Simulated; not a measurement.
```xyz
7
charge -1, multiplicity 1
C    -0.1167   -1.1044    0.3647
Si    0.1030    0.5978   -0.0928
H    -1.1370   -1.4661    0.5151
H     0.5219   -1.8498   -0.1159
H    -0.2725    1.2220   -1.4596
H    -0.6484    1.5546    0.8123
H     1.5499    1.0461   -0.0238
```

Describe the molecule in this file.

The species is CH5Si(-). SMILES: `[CH2-][SiH3]`. It has no ring. Among its groups: Si–H bond. This geometry has Cs symmetry.

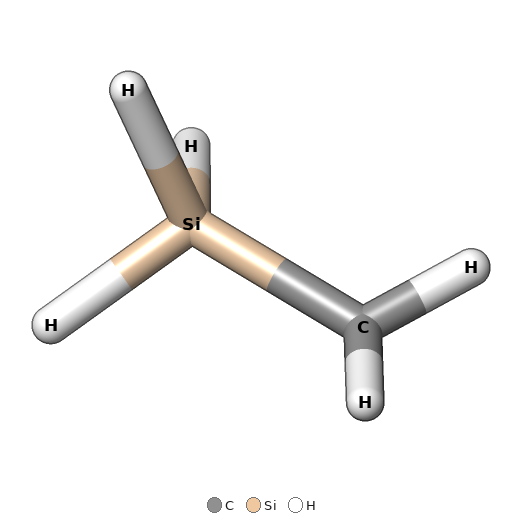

Figure made from data computed with an electronic-structure code.

The PBE0-D4/def2-TZVPPD run behind this (7 atoms in its input) took 1.9 s on 2 threads of Arm Neoverse V1. The host was shared with other jobs. The program was a development build.
